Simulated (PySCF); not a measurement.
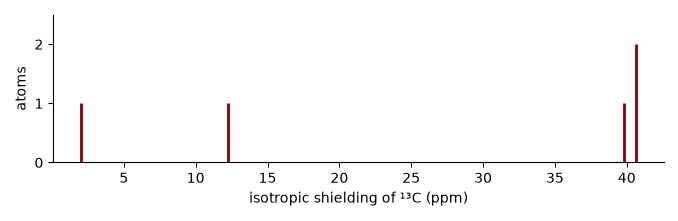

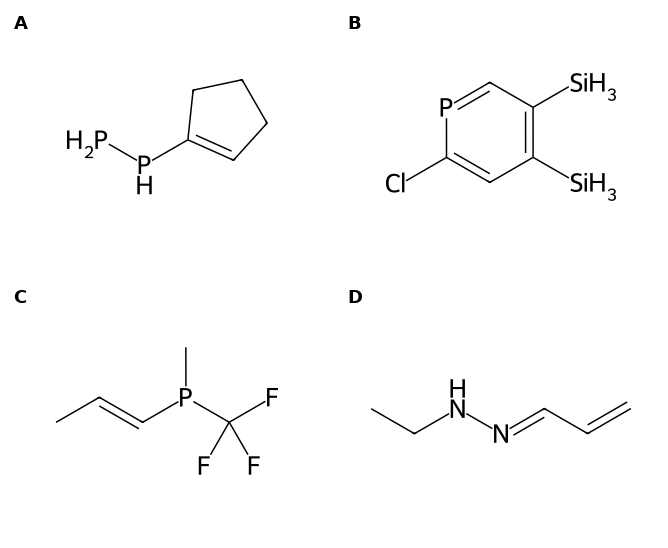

The sticks are computed shieldings of one of the molecules, for one fixed geometry (GFN2-xTB) with near-equal lines merged to their mean. Low shielding means a high chemical shift. Method: GIAO PBE0/pcSseg-1 NMR shielding, non-relativistic, gas phase (PySCF 2.14.0).

Question: Match the spectrum to a structure.

Answer: B, `[SiH3]c1cpc(Cl)cc1[SiH3]`. Its 5 C atoms give lines at 2.0, 12.2, 39.8, 40.6 (2 atoms) ppm.

The geometry is semi-empirical. Around P, Si such bond lengths and angles can be off by a tenth of an ångström or more and by several degrees, and values that hang on the shape move with them.

Run times: 4 timed runs behind this (PBE0/pcSseg-1 NMR shielding; inputs of 17 atoms) took 66 s to 2 min of wall time each, on one thread (processor not recorded).
